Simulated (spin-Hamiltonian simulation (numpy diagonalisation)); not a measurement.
# Zeeman diagram of Mn⁴⁺

Levels of a spin Hamiltonian for Mn⁴⁺ with the field along y. Spin S = 3/2; g = 1.9955, 1.9908 and 1.9956 along x, y and z; D = 426 MHz; E = 25.9 MHz.

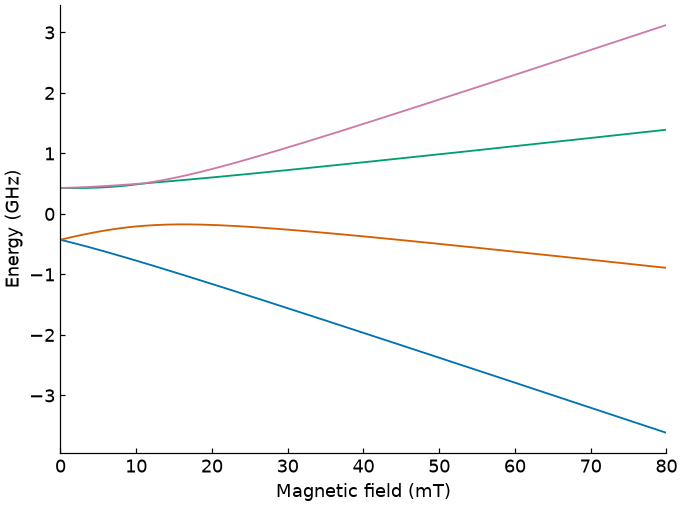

The diagram has 4 levels: 2S + 1 = 4 for the electron spin; the nucleus is left out. At zero field they fall into two groups, 857 MHz apart. The splitting is the zero-field splitting of the electron spin. Levels 2 and 3, counted from below, come closest at 9.0 mT, where 693 MHz still part them. Levels 3 and 4, counted from below, cross at 11.0 mT.

Values given without a source come from calculations.
